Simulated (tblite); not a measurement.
Frequency calculation of PH$_{4}$O (charge +1)

PH$_{4}$O, charge +1, SMILES O[PH3+], computed with GFN2-xTB harmonic vibrations, gas phase (tblite 0.8.0).

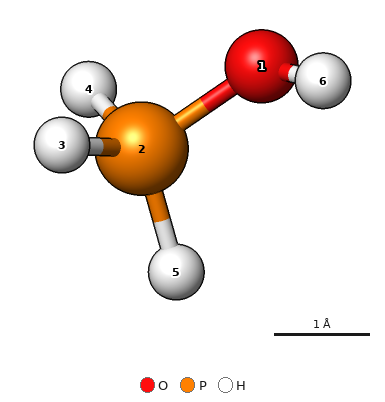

*The structure (ball-and-stick view, seen at a tilt; atoms are numbered from 1 in the order of the input).*

Bond lengths as drawn: H–O 0.97 Å, H–P 1.37 to 1.38 Å and O–P 1.55 Å.

Input:
```
{"job": {"kind": "ir", "xc": "GFN2-xTB", "basis": "xTB"}, "charge": 1, "multiplicity": 1}
O      1.149054    -0.851328     0.372884
P     -0.068058     0.003164    -0.079815
H     -0.786810     0.426225     1.018229
H      0.539716     1.052221    -0.723393
H     -0.870729    -0.726953    -0.930767
H      1.096602    -1.685293     0.863747
```

The first line tells a small driver script what to run in tblite; the rest is the geometry in Å.

Run on 1 CPU thread, shared host.

Launched with:
```bash
OMP_NUM_THREADS=1 python <driver script> task.json out
```

What the program printed:
```
mode    cm-1     km/mol
  1     309.6    207.39
  2     741.8     61.51
  3     775.3     20.54
  4     880.3    180.72
  5     937.7     81.53
  6     946.5      7.13
  7     962.4    129.76
  8     976.0      1.45
  9    2349.3      3.92
 10    2430.0     13.57
 11    2477.8      2.19
 12    3407.2    185.33
ZPE 102.842  H(298)-E 114.923  G(298)-E 39.429 kJ/mol  S 253.21 J/(mol K)
```

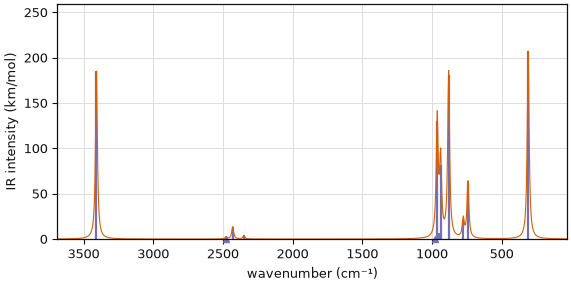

*Harmonic infrared spectrum, unscaled: sticks (degenerate modes added up, dark ones marked on the axis) with a Lorentzian envelope of 16 cm⁻¹ full width, scaled to the tallest stick.*

12 modes from 310 to 3407 cm⁻¹, none imaginary. The strongest line is at 310 cm⁻¹ (207 km/mol). All modes, in cm⁻¹ (km/mol): 310 (207), 742 (62), 775 (21), 880 (181), 938 (82), 946 (7.1), 962 (130), 976 (1.4), 2349 (3.9), 2430 (13.6), 2478 (2.2), 3407 (185).

Summary:

```json
{"quantity": "outcome", "value": "converged"}
{"quantity": "total energy", "value": "−222.7634 eV"}
{"quantity": "zero-point energy", "value": "24.5800 kcal/mol"}
{"quantity": "peak memory", "value": "0.35 GiB"}
```

The GFN2-xTB harmonic vibrations run behind this (6 atoms in its input) took 0.07 s (wall time) on one thread of Arm Neoverse V2. The machine was shared, so the time is rough.
